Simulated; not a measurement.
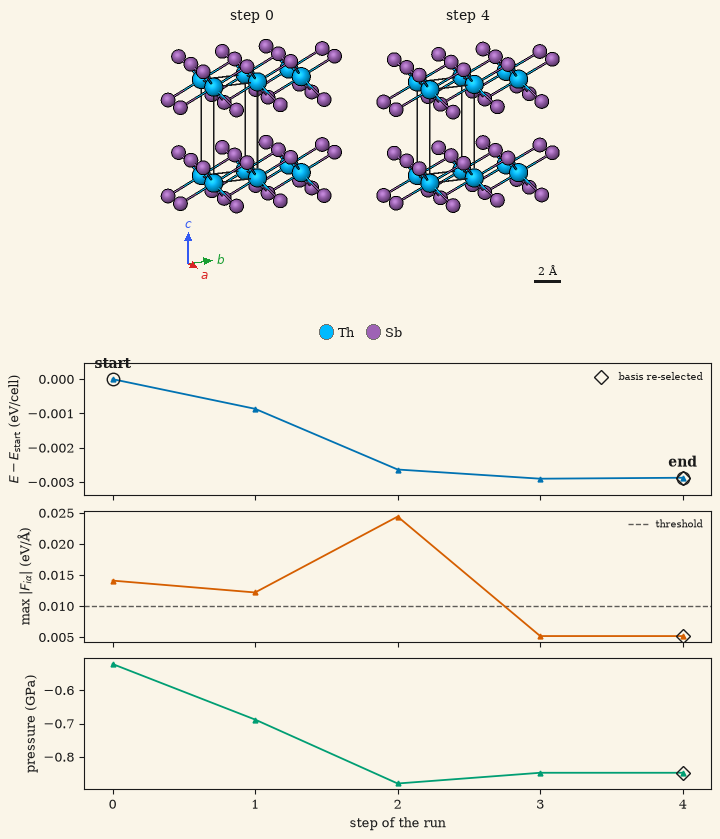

First and last geometry of a relaxation of crystalline ThSb2 (built on the CdI2 type) (coarse preliminary run), with the history of the run. The picture is a ball-and-stick view of the cell of the calculation, repeated 1 × 2 × 1 with one cell outlined, seen slightly off an axis.

Case: volume 47.781 Å^3/atom.

Theory: DFT PBEsol, scalar-relativistic, plane waves, PAW.

The input:
```yaml
crystal:
  lattice:
    - [4.6542841778, 0.0, 0.0]
    - [-2.3271420889, 4.0307283344, 0.0]
    - [0.0, 0.0, 7.6408752055]
  atoms:
    - { symbol: Th, position: [0.0, 0.0, 0.0] }
    - { symbol: Sb, position: [0.3333333333, 0.6666666667, 0.2040358182] }
    - { symbol: Sb, position: [0.6666666667, 0.3333333333, 0.7959641818] }
basis:
  ecutwfc: 420
  ecutrho_ratio: 4
kpoints:
  mp_grid: { grid: [6, 6, 4] }
hamiltonian:
  xc: pbesol
scf:
  occupations: { method: gaussian, width: 0.05 }
output:
  forces: true
  stress: true
  eigenvalues: true
relax:
  f_tol: 0.01
  max_steps: 40
  cell: { stress_tol: 0.1, fix: [volume] }
```

What do the curves and the structures tell?

It converged. The energy falls by 2.9 meV per cell of the calculation in 3 accepted moves (4 points after the start). Largest force component: 0.014 eV/Å at the start, 0.0052 eV/Å at the end. Pressure: −0.52 GPa at the start and −0.85 GPa at the end. At 1 point the geometry stayed and the basis and grid were re-selected for the new cell (energy shift of less than 0.05 meV per cell of the calculation at most each time). The largest moves relative to the cell, 0.008 Å, are those of Sb2 and Sb3. Sb2 goes along −c. Th stays in place. The drawn cell changes at constant volume: a = b 4.654 → 4.716 Å (+1.3 %), c 7.641 → 7.441 Å (−2.6 %). Among the contacts that change: Th1–Sb2 3.107 → 3.114 Å. The space group stays P-3m1 (No. 164).

Timing: the PBEsol fixed-volume relaxation behind this (3 atoms in its input) took 14 s of wall time on 4 threads (processor not recorded). The program was a development build.
